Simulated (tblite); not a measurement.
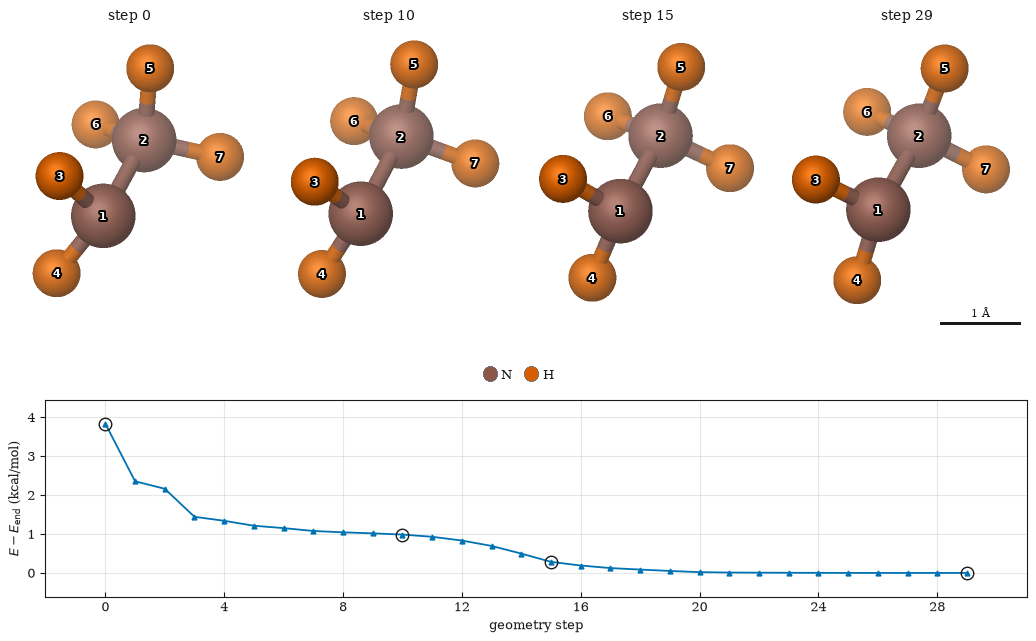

Frames of a relaxation of N₂H₅ (charge +1), marked on the history of the run. Style: ball-and-stick. Shown from a free direction.

Level of theory: tblite 0.8.0, GFN2-xTB geometry optimisation, gas phase. 

Q: Describe the path.

A: The largest move after the best rigid fit is that of H4, 0.32 Å. By element the largest moves are H 0.32 Å, N 0.11 Å. Near-neighbour distances that change, for instance: N1–H3 1.056 → 1.016 Å, N1–N2 1.396 → 1.428 Å, N2–H5 1.044 → 1.036 Å, N1–H4 1.022 → 1.016 Å. Bond angles that change, for instance: N1–N2–H7 114.5° → 108.0°, N2–N1–H3 108.6° → 112.3°, N2–N1–H4 115.2° → 112.3°. Groups turn about N1–N2 by about 35°. The energy falls by 3.84 kcal/mol in 29 geometry steps. From step 0 to 10: H7 moves most (0.10 Å), energy −2.85 kcal/mol. From step 10 to 15: H3 moves most (0.18 Å), energy −0.70 kcal/mol. From step 15 to 29: H4 moves most (0.10 Å), energy −0.29 kcal/mol.

```tsv
step	E − E(0), kcal/mol
0	0.00
1	-1.48
2	-1.67
3	-2.39
4	-2.50
5	-2.62
6	-2.68
7	-2.76
8	-2.79
9	-2.82
10	-2.85
11	-2.91
12	-3.00
13	-3.14
14	-3.34
15	-3.55
16	-3.65
17	-3.71
18	-3.75
19	-3.79
20	-3.82
21	-3.83
22	-3.83
23	-3.83
24	-3.83
25	-3.84
26	-3.84
27	-3.84
28	-3.84
29	-3.84
```

Timing: the GFN2-xTB geometry optimisation behind this (7 atoms in its input) took 0.04 s of wall time on one thread of Arm Neoverse V2, with a peak memory of 0.18 GiB. The host was shared with other jobs, which can slow a run.
